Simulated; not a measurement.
# CuB2: from a guess to a relaxed structure, part 2 of 2

Where does this trial cell of CuB2 go when cell and atoms are let free?

DFT PBE, scalar-relativistic, plane waves, PAW. The steps go on from the part before.

### 4 Final relaxation

The end of the coarse run is made exact in the group found at a tolerance of 0.06 Å and reduced to its primitive cell.

input.yaml reads:

```yaml
crystal:
  lattice:
    - [2.3863645961, 0.0, 0.0]
    - [0.0, 2.3863645961, 0.0]
    - [0.0, 0.0, 4.5561078678]
  atoms:
    - { symbol: Cu, position: [0.0, 0.0, 0.0] }
    - { symbol: B, position: [0.5, 0.5, 0.3178504761] }
    - { symbol: B, position: [0.5, 0.5, 0.6821495239] }
basis:
  ecutwfc: 420
kpoints:
  mp_grid: { grid: [20, 20, 10] }
hamiltonian:
  xc: pbe
scf:
  occupations: { method: gaussian, width: 0.1 }
output:
  forces: true
  stress: true
  eigenvalues: true
  write_density: true
  write_potential: true
  elf: true
  volumetric_format: npy
relax:
  adjacent_minimum: "off"
  f_tol: 0.01
  max_steps: 80
  cell: { stress_tol: 0.05 }
```

Run with:

```
$ dft run input.yaml --threads 1 --pin off --max-ram 2048MiB --backend cpu --events-out ev --progress --plain --runs-dir out
```

Standard output:

```text
Warning: RAYON_NUM_THREADS=1 ignored (pool sized by the plan → 1); use --threads N
Engine: dft, aarch64-unknown-linux-gnu
Pseudopotentials: kind: paw
Pseudopotential: Cu, paw, valence charge 19, recommended cutoff 420 eV (normal), Cu.paw
Pseudopotential: B, paw, valence charge 3, recommended cutoff 420 eV (normal), B.paw
Functional definition: PBE
  parameter kappa = 0.804
  parameter beta = 0.06672455060314922
  exchange = pbe_x(kappa = kappa, mu = beta*pi^2/3)
  correlation = pbe_c(beta = beta)
Crystal: 3 atoms, lattice volume = 25.946 Å³
Basis set: ecut = 420 eV, 507 PW (Γ), exchange–correlation on 32×32×64 points (8 copies of the dense FFT grid, shifted against one another)
Bands: 17, of which v1, the nominal top of the filled ones, is band 13 counted from 1 (12 counted from 0)
Symmetry: 16 space group operations
Space group: P4/mmm (ITA 123), of the structure as read, at distance tolerance 3.0e-5 Å
k-points: 396 of 4000
Non-local potential: Cu, projectors of the file, l = 0: 3, l = 1: 2, l = 2: 3, l = 3: 1
Non-local potential: B, projectors of the file, l = 0: 2, l = 1: 2, l = 2: 1
PAW form: soft (Blöchl's): semilocal exchange-correlation on the pseudo side does not see the compensation charge
PAW one-centre angular grid: Cu, 590 points (default); XC on 64 Gauss nodes
PAW one-centre angular grid: B, 110 points (default); XC on 64 Gauss nodes
Initial density: superposition of atomic densities (neutral atoms: chi_scale 0, normalization atom), corrected by the library's trained network
Initial wavefunctions: pseudopotential atomic-orbital guess
Functional: x = pbe(κ = 0.804, μ = 0.2195149727645171), c = pbe(β = 0.06672455060314922)
SCF iter   1: F=—  HF=-6934.840828 eV  |F-HF|=—  |Δ(HF+E_count)|=         —  Δρ=6.68e-3  dr2=6.20e-3  ethr=1.77e-3  ⟨swp⟩=4.3  Hψ=28013  notcnv=0
preconditioner: auto → none  [metal: Δε(μ)=0.002 eV  Ē_g=10.413 eV  σ=0.100 eV  W_gap=0.01  n_scr=6 (ndim 8)  ℏωp=30.1 eV  f_vac=0.000  D(μ)=0.80/eV (n_scr^D=2)  sad-step TF]
SCF iter   2: F=—  HF=-6934.840474 eV  |F-HF|=—  |Δ(HF+E_count)|=   3.54e-4  Δρ=2.79e-3  dr2=1.57e-3  ethr=2.48e-5  ⟨swp⟩=2.2  Hψ=12615  notcnv=0
SCF iter   3: F=—  HF=-6934.840187 eV  |F-HF|=—  |Δ(HF+E_count)|=   2.87e-4  Δρ=1.13e-3  dr2=1.96e-4  ethr=6.29e-6  ⟨swp⟩=2.4  Hψ=9781  notcnv=0
SCF iter   4: F=—  HF=-6934.840156 eV  |F-HF|=—  |Δ(HF+E_count)|=   3.11e-5  Δρ=2.82e-4  dr2=1.63e-5  ethr=7.82e-7  ⟨swp⟩=2.0  Hψ=9641  notcnv=0
SCF iter   5: F=—  HF=-6934.840139 eV  |F-HF|=—  |Δ(HF+E_count)|=   1.73e-5  Δρ=6.08e-5  dr2=4.87e-7  ethr=6.51e-8  ⟨swp⟩=2.0  Hψ=9450  notcnv=0
SCF iter   6: F=-6934.840139 eV  HF=-6934.840139 eV  |F-HF|=3.40e-8  |Δ(HF+E_count)|=   2.91e-7  Δρ=1.17e-5  dr2=2.18e-8  ethr=4.00e-10  ⟨swp⟩=9.5  Hψ=44618  notcnv=0
SCF 1 converged in 6 iterations: F = -6934.840139 eV  dr2 = 2.18e-8
relax step   1: F+E_penalty+E_count = -6934.84013894 eV  Δ(F+E_penalty+E_count) = +0.000e0 eV  max|allowed force component| = 1.327e-1 eV/Å  Δτ_max = 0.0000 Å  P = -0.402 GPa  Ω = 25.946 Å³  (6 SCF iters, dr2 threshold 1.00e-7 eV, accepted)
Crystal: 3 atoms, lattice volume = 25.914 Å³
Initial density: handed on by an earlier stage of this run
Initial wavefunctions: those handed on with the density
iter 1 solved again at ethr=3.05e-7 eV; its pass at ethr=3.10e-3 eV (dr2=7.61e-5 eV) is discarded
SCF iter   1: F=—  HF=-6934.840678 eV  |F-HF|=—  |Δ(HF+E_count)|=         —  Δρ=6.49e-4  dr2=7.66e-5  ethr=3.05e-7  ⟨swp⟩=2.4  Hψ=36231  notcnv=0
preconditioner: auto → none  [metal: Δε(μ)=0.014 eV  Ē_g=10.423 eV  σ=0.100 eV  W_gap=0.08  n_scr=6 (ndim 8)  ℏωp=30.1 eV  f_vac=0.000  D(μ)=0.78/eV (n_scr^D=2)]
SCF iter   2: F=—  HF=-6934.840651 eV  |F-HF|=—  |Δ(HF+E_count)|=   2.69e-5  Δρ=1.84e-4  dr2=3.91e-6  ethr=3.05e-7  ⟨swp⟩=2.0  Hψ=9540  notcnv=0
SCF iter   3: F=—  HF=-6934.840649 eV  |F-HF|=—  |Δ(HF+E_count)|=   1.94e-6  Δρ=9.00e-5  dr2=1.19e-6  ethr=1.56e-8  ⟨swp⟩=2.0  Hψ=11206  notcnv=0
iter 4 did not close the SCF: its close was put off for the readings that it lacked (scf_convergence_deferred on its scf_iter line)
SCF iter   4: F=-6934.840649 eV  HF=-6934.840649 eV  |F-HF|=3.41e-8  |Δ(HF+E_count)|=   9.64e-8  Δρ=2.98e-5  dr2=1.13e-7  ethr=4.77e-9  ⟨swp⟩=1.0  Hψ=6744  notcnv=0
iter 5 did not close the SCF: its close was put off for the readings that it lacked (scf_convergence_deferred on its scf_iter line)
SCF iter   5: F=-6934.840649 eV  HF=-6934.840649 eV  |F-HF|=9.80e-10  |Δ(HF+E_count)|=   6.39e-9  Δρ=5.71e-6  dr2=4.70e-9  ethr=4.50e-10  ⟨swp⟩=2.1  Hψ=9376  notcnv=0
SCF iter   6: F=-6934.840649 eV  HF=-6934.840649 eV  |F-HF|=8.19e-12  |Δ(HF+E_count)|=   1.81e-9  Δρ=3.64e-7  dr2=2.51e-11  ethr=1.88e-11  ⟨swp⟩=4.7  Hψ=35366  notcnv=0
SCF 2 converged in 6 iterations: F = -6934.840649 eV  dr2 = 2.51e-11
relax step   2: F+E_penalty+E_count = -6934.84064897 eV  Δ(F+E_penalty+E_count) = -5.100e-4 eV  max|allowed force component| = 6.476e-2 eV/Å  Δτ_max = 0.0015 Å  P = -0.266 GPa  Ω = 25.914 Å³  energy of the carried Pulay correction = +4.858e-5 eV  (6 SCF iters, dr2 threshold 3.00e-7 eV, accepted)
Crystal: 3 atoms, lattice volume = 25.865 Å³
iter 1 solved again at ethr=7.60e-7 eV; its pass at ethr=3.10e-3 eV (dr2=1.90e-4 eV) is discarded
SCF iter   1: F=—  HF=-6934.840927 eV  |F-HF|=—  |Δ(HF+E_count)|=         —  Δρ=1.01e-3  dr2=1.88e-4  ethr=7.60e-7  ⟨swp⟩=1.1  Hψ=30589  notcnv=0
preconditioner: auto → none  [metal: Δε(μ)=0.014 eV  Ē_g=10.438 eV  σ=0.100 eV  W_gap=0.08  n_scr=6 (ndim 8)  ℏωp=30.1 eV  f_vac=0.000  D(μ)=0.77/eV (n_scr^D=2)]
SCF iter   2: F=—  HF=-6934.840887 eV  |F-HF|=—  |Δ(HF+E_count)|=   3.97e-5  Δρ=1.73e-4  dr2=5.91e-6  ethr=7.51e-7  ⟨swp⟩=2.3  Hψ=9286  notcnv=0
SCF iter   3: F=—  HF=-6934.840884 eV  |F-HF|=—  |Δ(HF+E_count)|=   3.54e-6  Δρ=1.18e-4  dr2=2.64e-6  ethr=2.37e-8  ⟨swp⟩=2.0  Hψ=11296  notcnv=0
iter 4 did not close the SCF: its close was put off for the readings that it lacked (scf_convergence_deferred on its scf_iter line)
SCF iter   4: F=-6934.840883 eV  HF=-6934.840883 eV  |F-HF|=3.23e-8  |Δ(HF+E_count)|=   3.71e-7  Δρ=1.87e-5  dr2=2.50e-8  ethr=1.06e-8  ⟨swp⟩=2.3  Hψ=9875  notcnv=0
iter 5 did not close the SCF: its close was put off for the readings that it lacked (scf_convergence_deferred on its scf_iter line)
SCF iter   5: F=-6934.840884 eV  HF=-6934.840884 eV  |F-HF|=2.57e-9  |Δ(HF+E_count)|=   3.84e-8  Δρ=2.16e-6  dr2=3.18e-9  ethr=1.00e-10  ⟨swp⟩=2.0  Hψ=9897  notcnv=0
SCF iter   6: F=-6934.840884 eV  HF=-6934.840884 eV  |F-HF|=2.09e-11  |Δ(HF+E_count)|=  8.66e-10  Δρ=2.75e-7  dr2=2.20e-11  ethr=1.27e-11  ⟨swp⟩=4.9  Hψ=34394  notcnv=0
SCF 3 converged in 6 iterations: F = -6934.840884 eV  dr2 = 2.20e-11
relax step   3: F+E_penalty+E_count = -6934.84088350 eV  Δ(F+E_penalty+E_count) = -2.345e-4 eV  max|allowed force component| = 2.369e-3 eV/Å  Δτ_max = 0.0016 Å  P = +0.030 GPa  Ω = 25.865 Å³  energy of the carried Pulay correction = +1.226e-4 eV  (6 SCF iters, dr2 threshold 3.00e-7 eV, accepted)
Initial wavefunctions: pseudopotential atomic-orbital guess (no wavefunctions were taken with the density)
iter 1 solved again at ethr=6.30e-9 eV; its pass at ethr=3.10e-3 eV (dr2=1.57e-6 eV) is discarded
SCF iter   1: F=—  HF=-6934.840764 eV  |F-HF|=—  |Δ(HF+E_count)|=         —  Δρ=9.46e-6  dr2=2.57e-9  ethr=6.30e-9  ⟨swp⟩=3.9  Hψ=49786  notcnv=0
preconditioner: auto → none  [metal: Δε(μ)=0.016 eV  Ē_g=10.443 eV  σ=0.100 eV  W_gap=0.09  n_scr=6 (ndim 8)  ℏωp=30.1 eV  f_vac=0.000  D(μ)=0.77/eV (n_scr^D=2)]
SCF iter   2: F=—  HF=-6934.840757 eV  |F-HF|=—  |Δ(HF+E_count)|=   7.11e-6  Δρ=5.81e-6  dr2=2.71e-9  ethr=1.03e-11  ⟨swp⟩=2.3  Hψ=12054  notcnv=0
SCF iter   3: F=—  HF=-6934.840757 eV  |F-HF|=—  |Δ(HF+E_count)|=   3.18e-9  Δρ=2.04e-6  dr2=1.69e-10  ethr=1.03e-11  ⟨swp⟩=2.0  Hψ=9614  notcnv=0
iter 4 did not close the SCF: its close was put off for the readings that it lacked (scf_convergence_deferred on its scf_iter line)
SCF iter   4: F=-6934.840757 eV  HF=-6934.840757 eV  |F-HF|=9.09e-13  |Δ(HF+E_count)|=  5.69e-10  Δρ=1.62e-7  dr2=1.99e-12  ethr=1.00e-12  ⟨swp⟩=2.0  Hψ=10202  notcnv=0
iter 5 did not close the SCF: its close was put off for the readings that it lacked (scf_convergence_deferred on its scf_iter line)
SCF iter   5: F=-6934.840757 eV  HF=-6934.840757 eV  |F-HF|=1.82e-12  |Δ(HF+E_count)|=  3.64e-12  Δρ=5.03e-8  dr2=2.36e-13  ethr=1.00e-12  ⟨swp⟩=1.0  Hψ=6732  notcnv=0
iter 6 did not close the SCF: its close was put off for the readings that it lacked (scf_convergence_deferred on its scf_iter line)
SCF iter   6: F=-6934.840757 eV  HF=-6934.840757 eV  |F-HF|=1.82e-12  |Δ(HF+E_count)|=    0.00e0  Δρ=8.62e-9  dr2=2.04e-14  ethr=1.00e-12  ⟨swp⟩=1.0  Hψ=6732  notcnv=0
iter 7 did not close the SCF: its close was put off for the readings that it lacked (scf_convergence_deferred on its scf_iter line)
SCF iter   7: F=-6934.840757 eV  HF=-6934.840757 eV  |F-HF|=0.00e0  |Δ(HF+E_count)|=  1.82e-12  Δρ=1.85e-9  dr2=3.82e-16  ethr=1.00e-12  ⟨swp⟩=1.0  Hψ=6732  notcnv=0
SCF iter   8: F=-6934.840757 eV  HF=-6934.840757 eV  |F-HF|=9.09e-13  |Δ(HF+E_count)|=    0.00e0  Δρ=3.03e-10  dr2=2.08e-17  ethr=1.00e-12  ⟨swp⟩=2.0  Hψ=17810  notcnv=0
SCF 4 converged in 8 iterations: F = -6934.840757 eV  dr2 = 2.08e-17
relax step   4: F+E_penalty+E_count = -6934.84075669 eV  Δ(F+E_penalty+E_count) = +1.268e-4 eV  max|allowed force component| = 2.320e-3 eV/Å  Δτ_max = 0.0000 Å  P = +0.029 GPa  Ω = 25.865 Å³  stress off target by 4.24e-2 GPa  SCF on the basis re-selected at this cell (its energy is not comparable with the rows above)  (8 SCF iters)
basis re-selected at this cell: Δ(F+E_penalty+E_count) = +1.268e-4 eV, ΔP = -0.001 GPa vs the last step (what re-selecting the basis moved, of the pressure what is left beyond the Pulay correction that the steps carried, after the strain that the cell walked since its last selection, with what the two solves' SCF thresholds leave and, on support functions, any second-order correction that the steps lacked; it is no measure of the basis error at this ecutwfc). This SCF's stress stands 4.24e-2 GPa from its target on what of the cell is left free (relax.cell.stress_tol is 5.00e-2 GPa) and its largest allowed force component is 2.32e-3 eV/Å (relax.f_tol is 1.00e-2 eV/Å): within both
SCF converged after 8 iterations
Free energy (F): -6934.840757 eV
Harris-Foulkes:  -6934.840757 eV  (|F-HF|=9.09e-13)
Internal energy: -6934.836896 eV  (E = F + TS)
E sigma→0 (E₀):  -6934.838826 eV
Entropy (-TS):   -0.003860 eV (-1.287 meV/atom)
Fermi energy:    13.662932 eV
--- Per-component energies (eV) ---
  E_band       = -405.056311
  E_kinetic    = 389.332813
  E_local      = -5605.809089  (includes V_loc(G=0)·N_el)
  E_nonlocal   = 405.864150
  E_hartree    = 2519.687924
  E_xc         = -153.589521
  E_vxc        = -191.730560  (∫ρ·V_xc dr)
  E_paw        = -1811.790381  (= ΣΔE_a)
  E_vpaw       = -442.089771  (= ΣTr[D̂ρ^β])
  E_aug_tail   = 0.000298  (compensation charges beyond the density's cutoff)
  E_ewald      = -2678.533091
  E_smearing   = -0.003860  (= −TS)
  E_closure    = -0.000000  (closes the sum)
  Σ components = -6934.840757   (vs F -6934.840757, Δ=0.00e0)
--- Forces (eV/Å), atoms counted from 1 ---
  atom   1  Cu     0.00000000     0.00000000     0.00000000
  atom   2  B     -0.00000000     0.00000000    -0.00231961
  atom   3  B      0.00000000    -0.00000000     0.00231961
  max |Σ_I F_I| component: 4.93e-32 eV/Å
--- Stress (GPa, compression-positive) ---
        0.022627       0.000000       0.000000
        0.000000       0.022627       0.000000
        0.000000       0.000000       0.042380
  P = ⅓ Tr σ = 0.0292 GPa (0.292 kbar)
--- Band table (eV; the first three rows and the last of 396) ---
  k-point 0: bands = ["-100.6570", "-58.0136", "-57.9411", "-57.9411", "-0.0547", "5.4049", "5.8608", "7.8448", "9.6818", "9.6981", "9.6981", "10.3204", "18.8029", "18.8029", "23.2968", "23.2968", "24.3812"]
  k-point 1: bands = ["-100.6570", "-58.0136", "-57.9411", "-57.9411", "0.0079", "4.6482", "6.5980", "7.8451", "9.6952", "9.6952", "9.7456", "10.3204", "18.8683", "18.8683", "23.1510", "23.1510", "23.1886"]
  k-point 2: bands = ["-100.6570", "-58.0136", "-57.9411", "-57.9411", "0.1951", "3.7419", "7.3996", "7.8459", "9.6876", "9.6876", "9.9630", "10.3204", "19.0565", "19.0565", "21.6885", "22.7649", "22.7649"]
  k-point 395: bands = ["-100.6328", "-58.0535", "-58.0535", "-57.9895", "6.1205", "7.4353", "7.4353", "9.7456", "10.5521", "10.9680", "12.3753", "12.3753", "13.0606", "13.0606", "16.0899", "16.7658", "19.0339"]
--- Relaxed structure (3 steps of the walk, 3 accepted, 1 SCFs on fresh bases) ---
  F+E_penalty+E_count = -6934.84075669 eV   max|allowed force component| = 2.320e-3 eV/Å   (the final SCF, on the basis selected at the relaxed cell)
  cell:  # Å, volume = 25.8650 Å³
    - [2.382536078756279, -2.716811253710456e-34, -2.580970691024933e-33]
    - [-1.94057946693604e-34, 2.382536078756279, 5.6276804541145156e-34]
    - [-4.927654764555992e-33, 1.0744510388881486e-33, 4.556526168108391]
  atoms:
    - { symbol: Cu, position: [1.4785518730853328e-34, 5.548510227356473e-35, 1.5864449861514963e-20] }
    - { symbol: B, position: [0.5, 0.5, 0.31716943712769174] }
    - { symbol: B, position: [0.5, 0.5, 0.6828305628723081] }
```

Run time: 45 s. Hardware: 1 thread of Arm Neoverse V1, shared host; peak memory 0.45 GiB.

Step by step:

```
step  E - E(step 1) (eV/cell)  largest force component (eV/Å)  pressure (GPa)  volume (Å³)
   1                   0.0000                          0.1327           -0.40        25.95
   2                  -0.0005                          0.0648           -0.27        25.91
   3                  -0.0007                          0.0024            0.03        25.87
   4                  -0.0006                          0.0023            0.03        25.87
```

Step 1 is the start. Step 4 repeats the geometry before it on a plane-wave basis chosen anew for that cell, so its energy need not be comparable with the rows above.

|  | before | after | change |
| --- | --- | --- | --- |
| a (Å) | 2.386 | 2.383 | -0.2 % |
| b (Å) | 2.386 | 2.383 | -0.2 % |
| c (Å) | 4.556 | 4.557 | 0.0 % |
| volume (Å³/atom) | 8.65 | 8.62 | -0.3 % |
| shortest distance (Å) | 1.660 | 1.666 | +0.4 % |
| space group (0.01 Å) | P4/mmm | P4/mmm | same |

Forces and stress were held to the start's 16 operations: a distortion of lower symmetry was not tested.

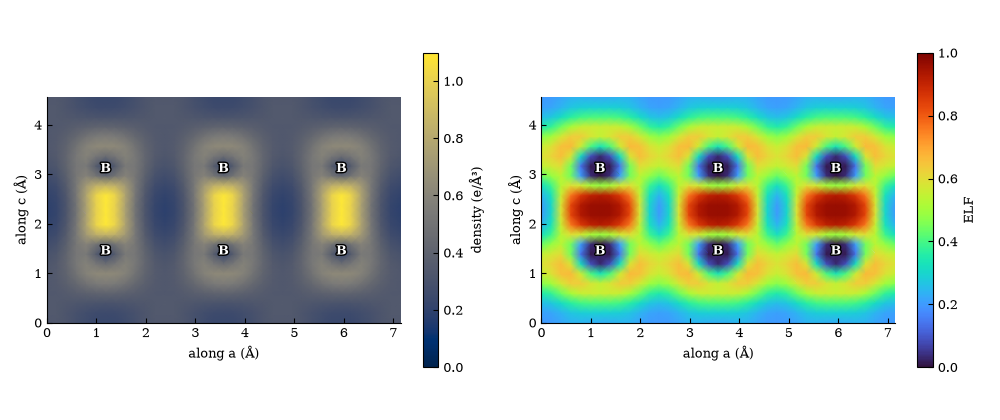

Density (left) and ELF (right) in a lattice plane of the grid's cell (edges 2.38 and 4.56 Å, at 0.500 of the third edge), which holds B. Only atoms in the plane are labelled. Both are smooth fields of the valence electrons: close to the nuclei they are not physical.

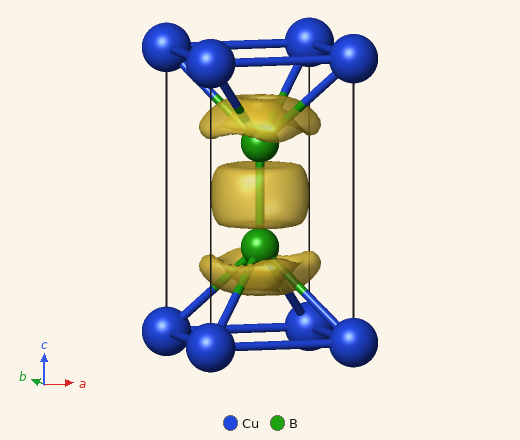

Surface of ELF = 0.61, drawn in one cell.

Outside the cores ELF peaks at 0.96 on the B–B line, 0.7 Å from B; 0.67 on the B–Cu line, 0.8 Å from B.

### 5 Changing settings: xc lda, eigensolver.kind davidson, lower_state_search standard, ecutwfc left out

input.yaml reads:

```yaml
crystal:
  lattice:
    - [2.3825360788, 0.0, 0.0]
    - [0.0, 2.3825360788, 0.0]
    - [0.0, 0.0, 4.5565261681]
  atoms:
    - { symbol: Cu, position: [0.0, 0.0, 0.0] }
    - { symbol: B, position: [0.5, 0.5, 0.3171694371] }
    - { symbol: B, position: [0.5, 0.5, 0.6828305629] }
kpoints:
  mp_grid: { grid: [20, 20, 10] }
hamiltonian:
  xc: lda
scf:
  occupations: { method: gaussian, width: 0.1 }
  eigensolver: { kind: davidson }
  lower_state_search: standard
output:
  forces: true
  eigenvalues: true
  stress: true
```

Run with:

```
$ dft run input.yaml --threads 1 --pin off --max-ram 2048MiB --backend cpu --events-out ev --progress --plain --runs-dir out
```

Standard output, cut to the lines that bear on the results:

```text
Warning: RAYON_NUM_THREADS=1 ignored (pool sized by the plan → 1); use --threads N
[...]
[... 3 set-up lines as earlier in the session ...]
Functional definition: SPW92
[...]
Crystal: 3 atoms, lattice volume = 25.865 Å³
Basis set: ecut = 420 eV, 507 PW (Γ)
Bands: 17, of which v1, the nominal top of the filled ones, is band 13 counted from 1 (12 counted from 0)
[... 2 set-up lines as earlier in the session ...]
k-points: 396 of 4000
[...]
SCF iter   1: F=—  HF=-6853.174842 eV  |F-HF|=—  |Δ(HF+E_count)|=         —  Δρ=1.57e-2  dr2=2.79e-2  ethr=1.77e-3  ⟨swp⟩=5.4  Hψ=27944  notcnv=0
[...]
SCF converged after 7 iterations
Free energy (F): -6853.164426 eV
[...]
E sigma→0 (E₀):  -6853.162466 eV
Entropy (-TS):   -0.003920 eV (-1.307 meV/atom)
Fermi energy:    13.386026 eV
[...]
--- Forces (eV/Å), atoms counted from 1 ---
  atom   1  Cu    -0.00000000    -0.00000000     0.00000000
  atom   2  B     -0.00000000     0.00000000    -0.23876385
  atom   3  B     -0.00000000     0.00000000     0.23876385
[...]
--- Stress (GPa, compression-positive) ---
      -11.529431       0.000000       0.000000
        0.000000     -11.529431       0.000000
        0.000000       0.000000     -10.913527
  P = ⅓ Tr σ = -11.3241 GPa (-113.241 kbar)
--- Band table (eV; the first three rows and the last of 396) ---
  k-point 0: bands = ["-100.1151", "-57.9225", "-57.8452", "-57.8452", "-0.2342", "5.1308", "5.7011", "7.4976", "9.3453", "9.3453", "9.3710", "9.9865", "18.4475", "18.4475", "22.8958", "22.8958", "24.0857"]
[...]
```

Wall time 13 s (1 thread of Arm Neoverse V1, shared host); peak memory 0.37 GiB.

```
    run     ending   energy change  pressure (GPa)  gap (eV)  force (eV/Å)  cycles  time
 step 4  converged               -             0.0      0.00          0.00       -  45 s
variant  converged  not comparable           -11.3      0.00          0.24       7  13 s
```

A change of functional puts the total energy on another scale; the pressure goes from 0.0 to -11.3 GPa and the largest force goes from 0.00 to 0.24 eV/Å. The search for lower states changed too.

### 6 What came out

This closing draws on all 2 parts. Changes of volume or cell count from the first structure of part 1.

| quantity | value |
| --- | --- |
| symmetry at the end (tolerance 0.05 Å) | space group P4/mmm (No. 123) |
| conventional cell | a = 2.383 Å, b = 2.383 Å, c = 4.557 Å, α = 90.00°, β = 90.00°, γ = 90.00° |
| volume | 8.62 Å³/atom |
| energy over the elements | +0.72 eV/atom |
| gap on the mesh | none (metal) |

What this shows: The space group P4/mmm (No. 123) is kept, and the volume per atom shrinks by 2.2 % from the first guess. The formation energy is positive, so the separate elements lie lower. No finished test with a distortion of lower symmetry is shown, so the end may be a saddle point.
